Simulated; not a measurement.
# ZrTi3N4: a closer look at a trial structure, part 2 of 2

Aim: for this structure of ZrTi3N4, get its elastic tensor and see how the gap depends on the functional.

DFT PBE, scalar-relativistic, plane waves, PAW.

### Step 3. Level of theory: r2SCAN

Input file input.yaml:

```yaml
crystal:
  lattice:
    - [3.0846906, 0.0, 0.0]
    - [0.0, 3.0846906, 0.0]
    - [0.0, 0.0, 8.689148]
  atoms:
    - { symbol: Zr, position: [0.0, 0.0, 0.0] }
    - { symbol: Ti, position: [0.0, 0.0, 0.5] }
    - { symbol: Ti, position: [0.5, 0.5, 0.262593] }
    - { symbol: Ti, position: [0.5, 0.5, 0.737407] }
    - { symbol: "N", position: [0.0, 0.0, 0.741702] }
    - { symbol: "N", position: [0.5, 0.5, 0.5] }
    - { symbol: "N", position: [0.0, 0.0, 0.258298] }
    - { symbol: "N", position: [0.5, 0.5, 0.0] }
basis:
  ecutwfc: 500
kpoints:
  mp_grid: { grid: [12, 12, 6] }
  band_path:
    path:
      - [[0.0, 0.0, 0.0], [0.0, 0.5, 0.0], [0.5, 0.5, 0.0], [0.0, 0.0, 0.0], [0.0, 0.0, 0.5], [0.0, 0.5, 0.5], [0.5, 0.5, 0.5], [0.0, 0.0, 0.5]]
      - [[0.0, 0.5, 0.0], [0.0, 0.5, 0.5]]
      - [[0.5, 0.5, 0.0], [0.5, 0.5, 0.5]]
    npoints: 14
hamiltonian:
  xc: r2scan
scf:
  occupations: { method: gaussian, width: 0.1 }
  n_extra_bands: 20
output:
  forces: true
  stress: true
  eigenvalues: true
  populations: true
  dos: { projected: true, de: 0.02, nscf_kmesh: { grid: [15, 15, 8] } }
  bader: true
  write_density: true
  write_potential: true
  elf: true
  volumetric_format: npy
```

Run with:

```
$ dft run input.yaml --threads 4 --pin off --max-ram 8192MiB --backend cpu --events-out ev --progress --plain --runs-dir out
```

Log:

```text
Warning: RAYON_NUM_THREADS=4 ignored (pool sized by the plan → 4); use --threads N
scf.n_extra_bands = 20 over 34 filled bands (N_el = 68.0): the run solves 54 bands
Engine: dft, x86_64-unknown-linux-gnu
Pseudopotentials: kind: paw
Pseudopotential: Zr, paw, valence charge 12, recommended cutoff 500 eV (meta_gga), Zr.paw
Pseudopotential: Ti, paw, valence charge 12, recommended cutoff 500 eV (meta_gga), Ti.paw
Pseudopotential: N, paw, valence charge 5, recommended cutoff 500 eV (meta_gga), N.paw
Functional definition: r2SCAN
  parameter k0 = 0.174
  parameter k1 = 0.065
  parameter a1 = 4.9479
  exchange = r2scan_x(k0 = k0, k1 = k1, a1 = a1)
  correlation = r2scan_c
Crystal: 8 atoms, lattice volume = 82.680 Å³
Basis set: ecut = 500 eV, 2111 PW (Γ), exchange–correlation on 96×96×256 points (64 copies of the dense FFT grid, shifted against one another)
Bands: 54, of which v1, the nominal top of the filled ones, is band 34 counted from 1 (33 counted from 0)
Symmetry: 16 space group operations
Space group: P4/mmm (ITA 123), of the structure as read, at distance tolerance 4.4e-5 Å
k-points: 112 of 864
Non-local potential: Zr, projectors of the file, l = 0: 3, l = 1: 2, l = 2: 2, l = 3: 2
Non-local potential: Ti, projectors of the file, l = 0: 3, l = 1: 2, l = 2: 3, l = 3: 1
Non-local potential: N, projectors of the file, l = 0: 2, l = 1: 2, l = 2: 1
PAW form: soft (Blöchl's): semilocal exchange-correlation on the pseudo side does not see the compensation charge
PAW frozen core: Zr, regenerated for the run's functional (the file was generated under x = pbe(κ = 0.804, μ = 0.2195149727645171), c = pbe(β = 0.06672455060314922))
PAW frozen core: Ti, regenerated for the run's functional (the file was generated under x = pbe(κ = 0.804, μ = 0.2195149727645171), c = pbe(β = 0.06672455060314922))
PAW frozen core: N, regenerated for the run's functional (the file was generated under x = pbe(κ = 0.804, μ = 0.2195149727645171), c = pbe(β = 0.06672455060314922))
PAW one-centre angular grid: Zr, 590 points (default); XC on 160 Gauss nodes
PAW one-centre angular grid: Ti, 590 points (default); XC on 160 Gauss nodes
PAW one-centre angular grid: N, 302 points (default); XC on 160 Gauss nodes
Initial density: superposition of atomic densities (neutral atoms: chi_scale 0, normalization atom), corrected by the library's trained network
Initial wavefunctions: pseudopotential atomic-orbital guess
Functional: x = r2scan, c = r2scan; τ floored in thin density (d = 2e-4 eV/Å³)
SCF iter   1: F=—  HF=-13262.225366 eV  |F-HF|=—  |Δ(HF+E_count)|=         —  Δρ=1.81e-2  dr2=3.46e-1  dr2_τ=5.22e-1  ethr=1.77e-3  ⟨swp⟩=5.2  Hψ=23782  notcnv=0  defer=234
preconditioner: auto → Kerker (q_TF=auto, 2.641 Å⁻¹)  [metal: Δε(μ)=0.015 eV  Ē_g=11.100 eV  σ=0.100 eV  W_gap=0.09  n_scr=26 (ndim 8)  ℏωp=24.5 eV  f_vac=0.000  D(μ)=2.96/eV (n_scr^D=26)]
SCF iter   2: F=—  HF=-13262.517804 eV  |F-HF|=—  |Δ(HF+E_count)|=   2.92e-1  Δρ=6.97e-3  dr2=2.73e-2  dr2_τ=7.07e-3  ethr=5.08e-4  ⟨swp⟩=2.0  Hψ=10039  notcnv=0  defer=1273
SCF iter   3: F=—  HF=-13262.520005 eV  |F-HF|=—  |Δ(HF+E_count)|=   2.20e-3  Δρ=4.17e-3  dr2=8.63e-3  dr2_τ=7.60e-4  ethr=4.02e-5  ⟨swp⟩=2.1  Hψ=5763  notcnv=0  defer=1273
SCF iter   4: F=—  HF=-13262.522263 eV  |F-HF|=—  |Δ(HF+E_count)|=   2.26e-3  Δρ=1.22e-3  dr2=1.58e-3  dr2_τ=1.98e-4  ethr=1.27e-5  ⟨swp⟩=2.6  Hψ=7867  notcnv=0  defer=1273
SCF iter   5: F=—  HF=-13262.522317 eV  |F-HF|=—  |Δ(HF+E_count)|=   5.36e-5  Δρ=6.29e-4  dr2=5.37e-4  dr2_τ=3.04e-5  ethr=2.33e-6  ⟨swp⟩=2.0  Hψ=6591  notcnv=0  defer=1273
SCF iter   6: F=—  HF=-13262.522326 eV  |F-HF|=—  |Δ(HF+E_count)|=   9.93e-6  Δρ=2.04e-4  dr2=2.76e-5  dr2_τ=3.32e-6  ethr=7.90e-7  ⟨swp⟩=2.0  Hψ=5421  notcnv=0  defer=1273
SCF iter   7: F=—  HF=-13262.522358 eV  |F-HF|=—  |Δ(HF+E_count)|=   3.14e-5  Δρ=6.57e-5  dr2=5.37e-6  dr2_τ=2.13e-7  ethr=4.06e-8  ⟨swp⟩=2.0  Hψ=7903  notcnv=0  defer=1273
SCF iter   8: F=—  HF=-13262.522361 eV  |F-HF|=—  |Δ(HF+E_count)|=   3.58e-6  Δρ=2.04e-5  dr2=9.70e-7  dr2_τ=2.26e-8  ethr=7.89e-9  ⟨swp⟩=2.1  Hψ=6860  notcnv=0  defer=1273
SCF iter   9: F=—  HF=-13262.522362 eV  |F-HF|=—  |Δ(HF+E_count)|=   1.57e-7  Δρ=7.78e-6  dr2=1.15e-7  dr2_τ=6.68e-9  ethr=1.43e-9  ⟨swp⟩=2.0  Hψ=6473  notcnv=0  defer=1273
SCF iter  10: F=-13262.522362 eV  HF=-13262.522362 eV  |F-HF|=1.76e-8  |Δ(HF+E_count)|=   2.60e-9  Δρ=2.37e-6  dr2=2.24e-8  dr2_τ=4.73e-10  ethr=1.47e-10  ⟨swp⟩=13.4  Hψ=35723  notcnv=0
SCF 1 converged in 10 iterations: F = -13262.522362 eV  dr2 = 2.24e-8
NSCF: frozen V_eff on 129 k-points
NSCF: frozen V_eff on 180 k-points
SCF converged after 10 iterations
Free energy (F): -13262.522362 eV
Harris-Foulkes:  -13262.522362 eV  (|F-HF|=1.76e-8)
Internal energy: -13262.506799 eV  (E = F + TS)
E sigma→0 (E₀):  -13262.514580 eV
Entropy (-TS):   -0.015563 eV (-1.945 meV/atom)
Fermi energy:    17.108238 eV
--- Per-component energies (eV) ---
  E_band       = -378.818515
  E_kinetic    = 1688.606120
  E_local      = -3105.264750  (includes V_loc(G=0)·N_el)
  E_nonlocal   = 273.483639
  E_hartree    = 1179.955771
  E_xc         = -682.676689
  E_vxc        = -960.259361  (∫ρ·V_xc dr)
  E_paw        = -6653.277609  (= ΣΔE_a)
  E_vpaw       = -694.373276  (= ΣTr[D̂ρ^β])
  E_aug_tail   = 0.000356  (compensation charges beyond the density's cutoff)
  E_vtau       = 59.079148  (kinetic-family band-sum trace: ∫τ·v_τ [+ j·A + Jᵃ·Aᵃ] dr)
  E_ewald      = -5962.290266
  E_core_change = -1.043371  (= ΣΔE_core)
  E_smearing   = -0.015563  (= −TS)
  E_closure    = -0.000000  (closes the sum)
  Σ components = -13262.522362   (vs F -13262.522362, Δ=0.00e0)
--- Forces (eV/Å), atoms counted from 1 ---
  atom   1  Zr    -0.00000000     0.00000000     0.00000000
  atom   2  Ti    -0.00000000     0.00000000     0.00000000
  atom   3  Ti     0.00000000     0.00000000     0.09455861
  atom   4  Ti     0.00000000     0.00000000    -0.09455861
  atom   5  N      0.00000000     0.00000000     0.01500589
  atom   6  N     -0.00000000    -0.00000000     0.00000000
  atom   7  N      0.00000000     0.00000000    -0.01500589
  atom   8  N      0.00000000     0.00000000     0.00000000
  max |Σ_I F_I| component: 9.86e-31 eV/Å
--- Stress (GPa, compression-positive) ---
       -2.418878       0.000000       0.000000
        0.000000      -2.418878       0.000000
        0.000000       0.000000      -2.523879
  P = ⅓ Tr σ = -2.4539 GPa (-24.539 kbar)
--- Band table (eV; the first three rows and the last of 112) ---
  k-point 0: bands = ["-43.2941", "-43.2684", "-43.1917", "-33.9488", "-18.6504", "-18.5302", "-18.4474", "-18.4474", "-18.3822", "-18.3822", "-18.3000", "-18.2911", "-18.2911", "-11.5514", "-11.0614", "-11.0614", "-0.7821", "0.0751", "0.3697", "0.4203", "10.6540", "10.8027", "11.3839", "13.3417", "13.3417", "13.4884", "13.4884", "13.7685", "13.7685", "13.9902", "14.5601", "14.5804", "14.5804", "15.0045", "15.2679", "16.5570", "16.5570", "16.6276", "17.6671", "17.8290", "18.1199", "18.5424", "18.7841", "18.7841", "19.3072", "19.3072", "20.2600", "20.3751", "20.6913", "20.6913", "20.7027", "21.8790", "22.3185", "25.6804"]
  k-point 1: bands = ["-43.2941", "-43.2685", "-43.1917", "-33.9488", "-18.6502", "-18.5306", "-18.4473", "-18.4473", "-18.3824", "-18.3824", "-18.2996", "-18.2910", "-18.2910", "-11.5515", "-11.0614", "-11.0614", "-0.7371", "0.0076", "0.3070", "0.4980", "10.5499", "11.1326", "11.3063", "13.3319", "13.3319", "13.5267", "13.5267", "13.7804", "13.7804", "14.0219", "14.1986", "14.4820", "14.4820", "14.8042", "15.4883", "16.5736", "16.7015", "16.7015", "17.6724", "18.1049", "18.1083", "18.5533", "18.6177", "18.6177", "19.3562", "19.3562", "20.1698", "20.3739", "20.7197", "20.7197", "20.7609", "22.0363", "22.3520", "25.1571"]
  k-point 2: bands = ["-43.2940", "-43.2686", "-43.1917", "-33.9488", "-18.6499", "-18.5315", "-18.4472", "-18.4472", "-18.3827", "-18.3827", "-18.2990", "-18.2909", "-18.2909", "-11.5519", "-11.0614", "-11.0614", "-0.6115", "-0.1719", "0.2882", "0.5559", "10.5877", "11.0975", "11.7440", "13.3220", "13.3220", "13.4153", "13.5865", "13.5865", "13.8476", "13.8476", "14.1106", "14.2641", "14.2641", "14.5559", "15.7898", "16.4270", "17.0341", "17.0341", "17.6839", "18.0758", "18.2688", "18.2688", "18.5734", "18.6136", "19.4158", "19.4158", "19.9785", "20.3713", "20.7718", "20.7718", "20.8566", "22.4204", "22.4900", "24.2950"]
  k-point 111: bands = ["-43.2240", "-43.2238", "-43.1723", "-33.7674", "-18.6891", "-18.6891", "-18.5843", "-18.5843", "-18.4786", "-18.4673", "-18.4498", "-18.4498", "-18.3899", "-11.8065", "-11.8065", "-11.3577", "0.0586", "0.5881", "0.7365", "0.8290", "10.8861", "10.8861", "11.4909", "11.4909", "12.0059", "12.0059", "12.2014", "12.2858", "12.4525", "12.5598", "13.0338", "13.0338", "15.7246", "15.7246", "16.2199", "16.2199", "19.2302", "19.2435", "19.2457", "19.2527", "19.2872", "19.2872", "19.4319", "19.7794", "19.8219", "19.8219", "20.1754", "20.5003", "20.8097", "22.8722", "23.2722", "23.5906", "27.4900", "28.1954"]
--- Löwdin populations: 8 sites ---
  site symbol       q [e]
     0     Zr     11.1883
     1     Ti     11.0829
     2     Ti     11.0716
     3     Ti     11.0716
     4      N      5.8531
     5      N      5.8349
     6      N      5.8531
     7      N      5.7824
  spilling = 0.003856 (of n_electrons = 68.000000)
--- Bader charges: 8 sites ---
  site symbol  charge [e]  shift [e]
     0     Zr      2.1024     0.0003
     1     Ti      1.8189     0.0002
     2     Ti      1.7973     0.0003
     3     Ti      1.7973     0.0003
     4      N     -1.8762     0.0004
     5      N     -1.8449     0.0001
     6      N     -1.8762     0.0004
     7      N     -1.9186     0.0003
  estimated error of the sums over rays = 6.3e-4 e
```

Wall time 30 s (4 threads of Intel Xeon 6975P-C (Granite Rapids), shared host); peak memory 1.1 GiB.

Site by site:

```csv
atom,Löwdin electrons,Bader charge (e),Bader volume (Å³)
Zr1,11.19,+2.10,10.4
Ti2,11.08,+1.82,8.0
Ti3,11.07,+1.80,8.2
Ti4,11.07,+1.80,8.2
N5,5.85,-1.88,12.1
N6,5.83,-1.84,11.8
N7,5.85,-1.88,12.1
N8,5.78,-1.92,11.8
```

The Löwdin counts miss 0.26 of the 68 electrons, which the atomic orbitals do not span, so they are no charges.

bands.tsv at the labelled points (eV, zero at the Fermi level; the bands nearest the Fermi level):

| point | band 31 | band 32 | band 33 | band 34 | band 35 | band 36 | band 37 | band 38 |
| --- | --- | --- | --- | --- | --- | --- | --- | --- |
| Γ | -2.55 | -2.53 | -2.53 | -2.10 | -1.84 | -0.55 | -0.55 | -0.48 |
| X | -5.29 | -4.83 | 0.77 | 1.19 | 1.38 | 1.44 | 1.51 | 1.55 |
| M | -3.31 | -3.26 | -3.04 | -3.04 | 0.82 | 0.82 | 1.33 | 1.33 |
| Γ | -2.55 | -2.53 | -2.53 | -2.10 | -1.84 | -0.55 | -0.55 | -0.48 |
| Z | -3.03 | -3.03 | -2.91 | -2.69 | -1.13 | -0.81 | 0.16 | 0.16 |
| R | -5.43 | -5.18 | 1.05 | 1.12 | 1.25 | 1.25 | 1.30 | 1.38 |
| A | -4.07 | -4.07 | -1.38 | -1.38 | -0.89 | -0.89 | 2.12 | 2.13 |
| Z | -3.03 | -3.03 | -2.91 | -2.69 | -1.13 | -0.81 | 0.16 | 0.16 |
| X | -5.29 | -4.83 | 0.77 | 1.19 | 1.38 | 1.44 | 1.51 | 1.55 |
| R | -5.43 | -5.18 | 1.05 | 1.12 | 1.25 | 1.25 | 1.30 | 1.38 |
| M | -3.31 | -3.26 | -3.04 | -3.04 | 0.82 | 0.82 | 1.33 | 1.33 |
| A | -4.07 | -4.07 | -1.38 | -1.38 | -0.89 | -0.89 | 2.12 | 2.13 |

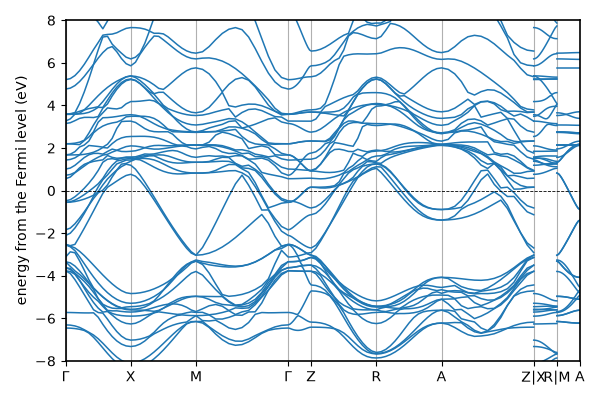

Bands along the path. Deeper bands lie below the window drawn.

States per cell in windows of 1 eV, from dos.tsv and pdos.tsv (zero at the Fermi level):

```csv
from,to,total,Zr 4d,Ti 3d,N 2p
-8,-7,2.39,0.24,0.40,1.38
-7,-6,4.44,0.38,0.60,2.92
-6,-5,9.74,0.74,2.20,6.43
-5,-4,5.48,0.33,1.19,3.76
-4,-3,1.73,0.10,0.26,1.31
-3,-2,0.38,0.06,0.19,0.13
-2,-1,1.19,0.17,0.78,0.22
-1,0,2.48,0.30,1.77,0.35
0,1,4.66,0.40,3.63,0.52
1,2,8.92,0.41,7.52,0.78
2,3,6.56,0.98,4.54,0.76
3,4,7.02,2.13,3.09,1.14
4,5,4.43,0.64,2.30,1.09
5,6,1.49,0.55,0.34,0.29
```

Below -8 eV lie 40 or so more states.

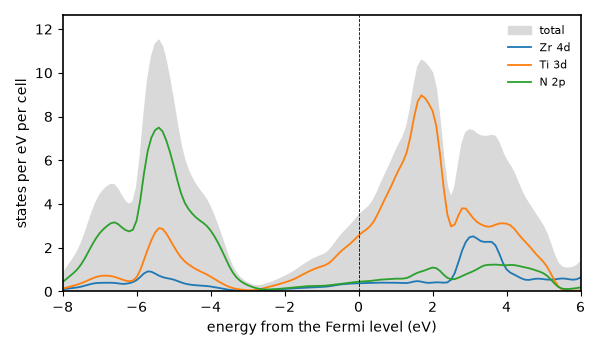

Total and projected density of states, smoothed over about 0.40 eV.

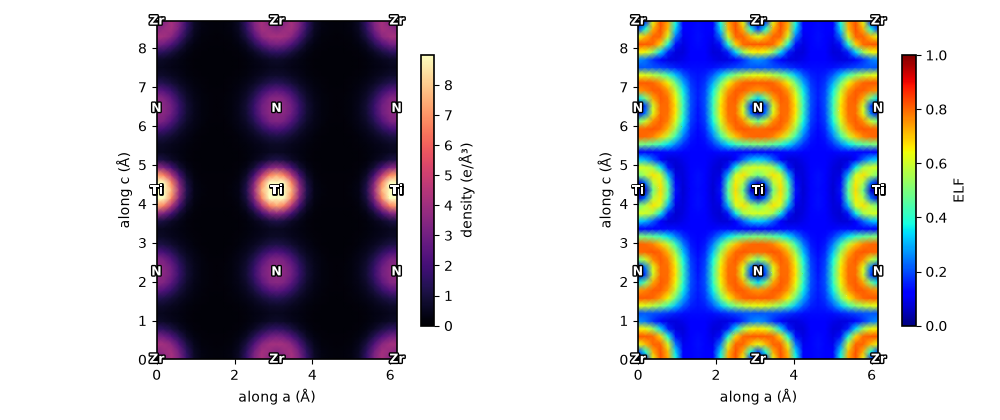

Density (left) and ELF (right) in a lattice plane of the grid's cell (edges 3.08 and 8.69 Å, at 0.000 of the third edge), which holds Zr and Ti and N. Only atoms in the plane are labelled; the density scale stops at 8.99 e/Å³. Both are smooth fields of the valence electrons: close to the nuclei they are not physical.

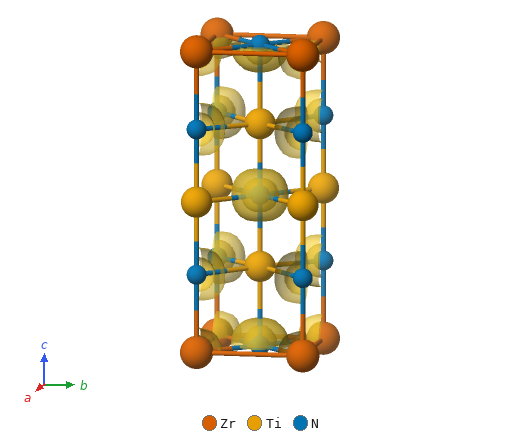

Surface of ELF = 0.77, drawn in one cell.

Maxima of ELF outside the ion cores: 0.83 in the shell around N, 0.6 Å from N.

### Step 4. Variant: mp_grid.grid [10, 10, 5], mixing.algorithm msr1, mixing.beta 0.5

Input file input.yaml:

```yaml
crystal:
  lattice:
    - [3.0846906, 0.0, 0.0]
    - [0.0, 3.0846906, 0.0]
    - [0.0, 0.0, 8.689148]
  atoms:
    - { symbol: Zr, position: [0.0, 0.0, 0.0] }
    - { symbol: Ti, position: [0.0, 0.0, 0.5] }
    - { symbol: Ti, position: [0.5, 0.5, 0.262593] }
    - { symbol: Ti, position: [0.5, 0.5, 0.737407] }
    - { symbol: "N", position: [0.0, 0.0, 0.741702] }
    - { symbol: "N", position: [0.5, 0.5, 0.5] }
    - { symbol: "N", position: [0.0, 0.0, 0.258298] }
    - { symbol: "N", position: [0.5, 0.5, 0.0] }
basis:
  ecutwfc: 500
kpoints:
  mp_grid: { grid: [10, 10, 5] }
hamiltonian:
  xc: r2scan
scf:
  occupations: { method: gaussian, width: 0.1 }
  mixing: { algorithm: msr1, beta: 0.5 }
output:
  forces: true
  eigenvalues: true
  stress: true
```

Run with:

```
$ dft run input.yaml --threads 4 --pin off --max-ram 8192MiB --backend cpu --events-out ev --progress --plain --runs-dir out
```

Log, cut to the lines that bear on the results:

```text
Warning: RAYON_NUM_THREADS=4 ignored (pool sized by the plan → 4); use --threads N
[...]
[... 5 set-up lines as earlier in the session ...]
[...]
Crystal: 8 atoms, lattice volume = 82.680 Å³
Basis set: ecut = 500 eV, 2111 PW (Γ), exchange–correlation on 96×96×256 points (64 copies of the dense FFT grid, shifted against one another)
Bands: 42, of which v1, the nominal top of the filled ones, is band 34 counted from 1 (33 counted from 0)
[... 2 set-up lines as earlier in the session ...]
k-points: 63 of 500
[...]
SCF converged after 10 iterations
Free energy (F): -13262.516891 eV
[...]
E sigma→0 (E₀):  -13262.507226 eV
Entropy (-TS):   -0.019329 eV (-2.416 meV/atom)
Fermi energy:    17.158696 eV
[...]
--- Forces (eV/Å), atoms counted from 1 ---
  atom   1  Zr    -0.00000000    -0.00000000     0.00000000
  atom   2  Ti    -0.00000000     0.00000000     0.00000000
  atom   3  Ti     0.00000000     0.00000000     0.07816774
  atom   4  Ti     0.00000000     0.00000000    -0.07816774
  atom   5  N      0.00000000     0.00000000     0.01854071
  atom   6  N      0.00000000     0.00000000     0.00000000
  atom   7  N      0.00000000     0.00000000    -0.01854071
  atom   8  N      0.00000000    -0.00000000     0.00000000
[...]
--- Stress (GPa, compression-positive) ---
       -2.443329       0.000000       0.000000
        0.000000      -2.443329       0.000000
        0.000000       0.000000      -2.427305
  P = ⅓ Tr σ = -2.4380 GPa (-24.380 kbar)
--- Band table (eV; the first three rows and the last of 63) ---
[...]
```

Wall time 4.1 s (4 threads of Intel Xeon 6975P-C (Granite Rapids), shared host); peak memory 0.73 GiB.

```csv
run,ending,energy change,pressure (GPa),gap (eV),force (eV/Å),cycles,time
step 3,converged,0,-2.5,0.00,0.09,10,30 s
variant,converged,+0.7 meV/atom,-2.4,0.00,0.08,10,4.1 s
```

Changing the k-point mesh and mixing moves the energy by +0.7 meV/atom. The energy is not variational in the mesh, so the sign tells nothing.

### Step 5. The levels side by side

```csv
level,gap (eV),pressure (GPa),CPU time,against the first
PBE,0.00,0.0,80 s,× 1
r2SCAN,0.00,-2.5,2 min,× 1.5
```

All at the geometry relaxed with the first.

### Step 6. What came out

What follows sums up all 2 parts.

| quantity | value |
| --- | --- |
| C11, C12, C44 (relaxed-ion) | 479, 182, 144 GPa |
| C33, C13, C66 (relaxed-ion) | 524, 114, 212 GPa |
| B, G, E (Hill) (relaxed-ion) | 256, 169, 415 GPa |
| Poisson ratio (relaxed-ion) | 0.23 |
| Debye temperature | 814 K |
| gap (r2SCAN) | none (metal) |
| states at the Fermi level (r2SCAN) | 3.62 per eV per cell |
| Bader charges (r2SCAN) | Zr +2.10, Ti +1.80 to +1.82, N -1.92 to -1.84 e |

In words: It is stable against strain: the least eigenvalue of C is 144 GPa. B/G = 1.52 lies under 1.75, which by Pugh's rule of thumb suggests brittle behaviour; Young's modulus ranges from about 366 to 502 GPa with direction. All levels find a metal. At this fixed cell r2SCAN gives -2.5 GPa, so it would relax to a smaller volume.
